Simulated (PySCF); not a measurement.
C3H14BNSi (SMILES C[BH2-][NH2+]C[SiH2]C)

Input file:

```
{"job": {"kind": "uv", "xc": "B3LYP", "basis": "def2-SVPD", "nstates": 8, "ntriplets": 3}, "charge": 0, "multiplicity": 1}
C     -2.805501     0.747997    -1.015382
B     -2.101238    -0.103353     0.175568
N     -0.510122    -0.159551    -0.238976
C      0.367847    -0.899582     0.674306
Si     2.192542    -0.922204     0.092069
C      2.816270     0.870574     0.043297
H     -2.693283     0.275445    -1.993423
H     -3.874044     0.844970    -0.839764
H     -2.410850     1.762702    -1.100585
H     -2.138376     0.443583     1.237236
H     -2.462207    -1.241118     0.221905
H     -0.207350     0.807141    -0.314661
H     -0.477798    -0.566979    -1.169234
H      0.263795    -0.446597     1.661742
H     -0.034189    -1.909475     0.764390
H      2.989087    -1.736380     1.009727
H      2.217571    -1.491076    -1.263897
H      2.689335     1.363475     1.003871
H      3.873965     0.902694    -0.199986
H      2.299397     1.468412    -0.703961
```

Run with:

```sh
OMP_NUM_THREADS=1 python probes_run.py task.json out
```

Geometry: GFN2-xTB.

Level of theory: B3LYP/def2-SVPD, SCF density, gas phase (PySCF 2.14.0).

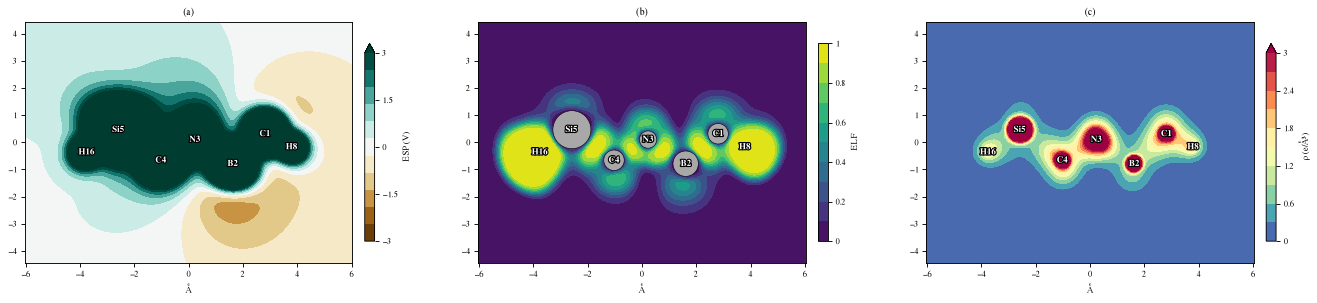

Figure 1. (a) electrostatic potential; (b) electron localisation function; (c) total electron density on the plane of atoms C1, B2 and N3. Grey discs cover the atomic cores in the ELF map.

**Read the bonding off the picture.**

The section cuts through C, B, N, Si and H sites.
C–N (1.47 Å): ρ at the midpoint is about 1.9 e/Å³; the ELF peaks at about 0.95 between the atoms (a shared electron pair).
C–B (1.62 Å): ρ at the midpoint is about 1.3 e/Å³; the ELF peaks at about 1 between the atoms (localised, covalent bonding).
B–N (1.65 Å): ρ at the midpoint is about 1.2 e/Å³; the ELF peaks at about 0.95 between the atoms: a polar covalent bond.
C–Si (1.92 Å): ρ is about 0.93 e/Å³ halfway; the ELF peaks at about 1 between the atoms: a covalent bond.
C–H (1.09 Å): the density is about 1.9 e/Å³ at the midpoint; the ELF climbs to about 1 towards the hydrogen, as it does in any bond to H (an ordinary covalent bond to hydrogen).
In this plane, outside the dense part of the molecule, the potential is most negative (−1.7 V) near H11, which lies off the plane.

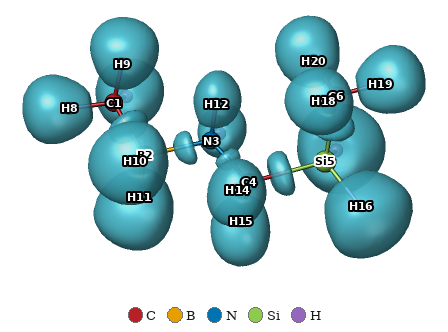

Figure 2. Isosurface of the ELF at 0.85 (cyan), seen at a tilt. Core shells and regions of very low density are left out.

**What do the ELF domains correspond to?**

At this value the surface marks out one region between bonded B–C atoms (shared pairs), one region between bonded B–N atoms (shared pairs), one region between bonded C–N atoms (shared pairs), two regions between bonded C–Si atoms (shared pairs) and 14 regions around hydrogen nuclei.

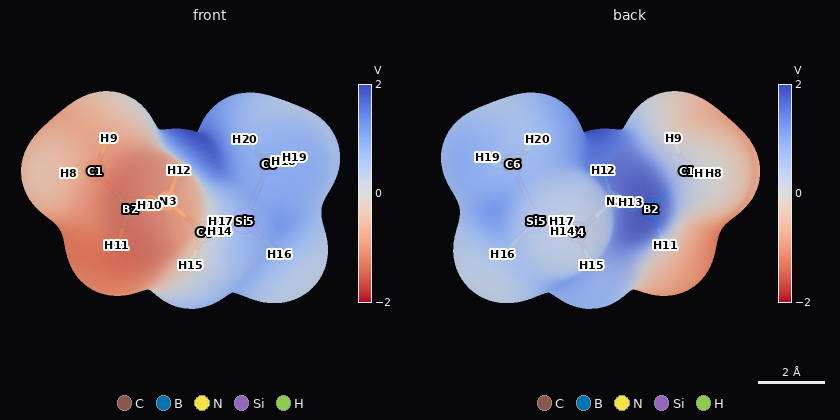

Figure 3. The molecular electrostatic potential painted on the density surface at 0.001 e/bohr³, seen from the front and from behind; the colour scale runs from red (negative) to blue (positive).

**Which sites attract a positive test charge, and which a negative one?**

A positive charge is drawn to the negative regions and a negative charge to the positive ones. The most negative region (about −1.4 V) lies over H10, the most positive (about +1.9 V) over H12 and H13.

**What dipole moment does the calculation give?**

Its dipole moment is 5.25 D.

Time and hardware: the TDDFT B3LYP/def2-SVPD run behind this (20 atoms in its input) took 91 s of wall time on one thread of Arm Neoverse N1, with a peak memory of 0.93 GiB. The host was shared with other jobs.
